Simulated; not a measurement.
```sh
dft run in.yaml --threads 4 --pin off --events-out ev --progress --plain --max-ram 9574MiB
```

```yaml
crystal:
  periodic: [false, false, false]
  atoms:
    - {symbol: Si, position_ang: [-0.308477, 0.819088, 0.248818]}
    - {symbol: O, position_ang: [1.395593, 0.134841, 0.606131]}
    - {symbol: O, position_ang: [-1.044402, 0.164598, -1.060653]}
    - {symbol: C, position_ang: [-0.665355, -1.101493, -0.360298]}
    - {symbol: H, position_ang: [0.869681, -0.744914, 0.341253]}
    - {symbol: H, position_ang: [-0.986110, 0.960355, 1.546829]}
    - {symbol: Cl, position_ang: [0.354823, 2.725719, -0.273960]}
    - {symbol: H, position_ang: [2.108707, 0.415239, 0.009048]}
    - {symbol: H, position_ang: [-1.559210, -1.612014, 0.032295]}
    - {symbol: H, position_ang: [-0.165352, -1.761420, -1.089563]}
basis:
  gaussian: {orbitals: def2-SVP}
hamiltonian: {xc: pbe0, dispersion: d4}
phonons: {}
scf: {lower_state_search: off}
```

Geometry: start.

Describe the molecule in this file.

Formula CH₅ClO₂Si. Coordination, clear cases only: 1 O trigonal pyramidal.

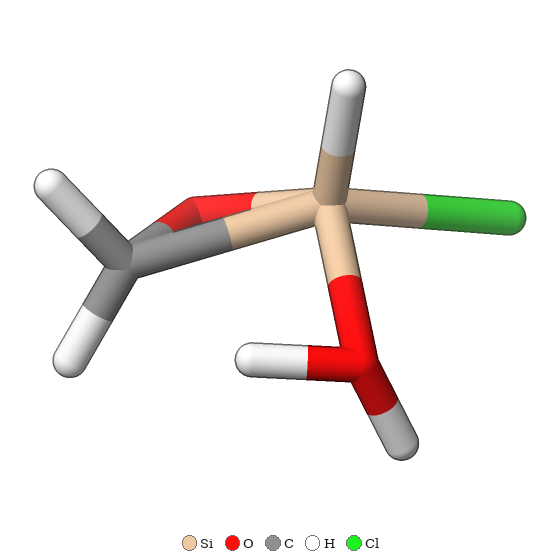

Time and hardware: the PBE0-D4/def2-SVP run behind this (10 atoms in its input) needed 57 s on 4 threads of Arm Neoverse V1. The host was shared with other jobs. The program was a development build.
